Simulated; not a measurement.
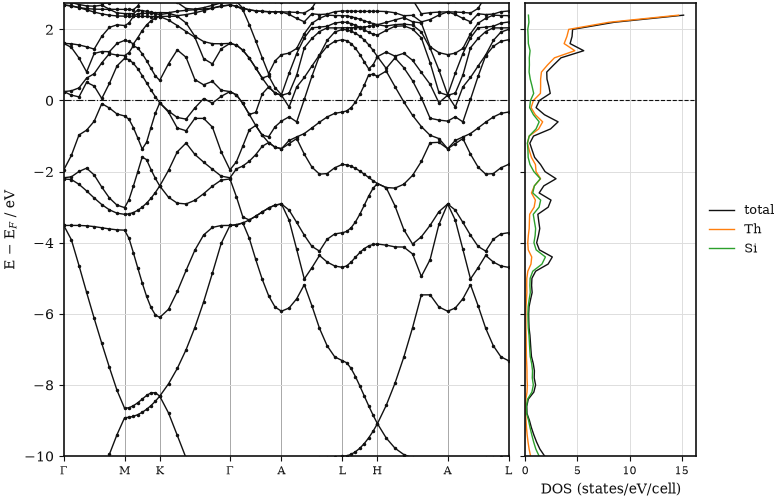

Band structure and density of states. Energies are counted from the Fermi level. The path runs straight from each named point to the next. The partial curves are projected on Löwdin-orthogonalised atomic shells.

Structure: ThSi$_{2}$, space group P6/mmm (No. 191), 3 atoms in the cell.

Computed with an electronic-structure code: DFT, LDA, PAW with the program's default frozen-core files, scalar-relativistic, no spin polarisation, 9×9×8 k mesh.

**Does this material conduct, going by its bands?**

A metal: 3 bands cross the Fermi level along this path.

**What is the density of states at the Fermi level?**

The density of states at the Fermi level isn't well fixed here: it changes fast, and within 0.3 eV it runs from 1 to 2.4 per eV and cell.

**Which levels at A lie nearest to the Fermi level?**

At A the nearest levels lie 0.58 eV below and 0.15 eV above the Fermi level.

Spin-orbit coupling is left out, which matters for Th.

A run of the calculation behind this (3 atoms in its input) took 22 s (wall time) on one thread (processor not recorded). The program was a development build.
